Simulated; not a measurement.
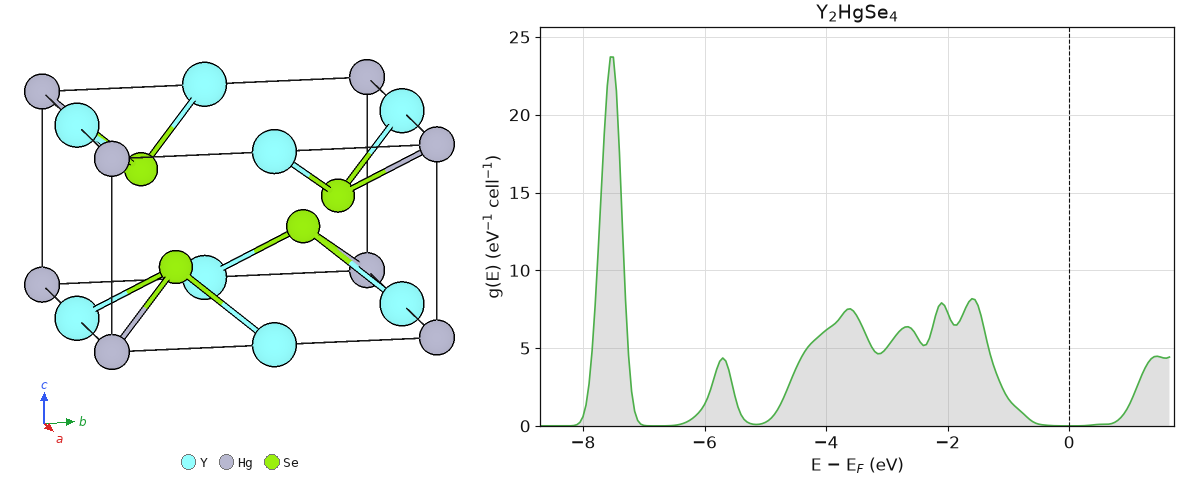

Density of states, beside the structure. Energies are counted from the Fermi level. The curve is built from the levels of the k mesh with Gaussians 0.3 eV wide, which also blur the band edges.

System: Y$_{2}$HgSe$_{4}$, space group P-42m (No. 111), 7 atoms in the cell, Cu2WS4-111 type type.

```
Y Hg Se
1.0
     6.80268    0.00000    0.00000
     0.00000    6.80268    0.00000
     0.00000    0.00000    4.04014
Y Hg Se
2 1 4
Direct
  0.00000 0.50000 0.00000
  0.50000 0.00000 0.00000
  0.00000 0.00000 0.00000
  0.25063 0.74937 0.33374
  0.74937 0.74937 0.66626
  0.25063 0.25063 0.66626
  0.74937 0.25063 0.33374
```

Method: DFT, r2SCAN+rVV10, plane waves, PAW, no spin polarisation, 4×4×8 k mesh, 500 eV cutoff, Fermi-Dirac smearing of 0.03 eV.

Question: Metal or insulator, going by the density of states?

Answer: There is a gap; over the k points computed it is 0.96 eV (indirect; the smallest direct gap is 1.02 eV).

Question: How wide is the upper valence band?

Answer: The upper group of valence states starts about 5.9 eV under the valence-band top (which lies at −0.5 eV on this axis), with a gap beneath it; it holds about 24 electrons a cell.

Spin-orbit coupling is left out, which matters for Hg.

The r2SCAN+rVV10 single point behind this (7 atoms in its input) took 20 s of wall time on 4 threads of Intel Xeon 6975P-C (Granite Rapids), with a peak memory of 1.2 GiB. Launch command: `dft run input.yaml --threads 4 --pin off --max-ram 4608MiB --backend cpu --events-out ev --progress --plain --runs-dir out`. The host was shared, and the program was a development build.
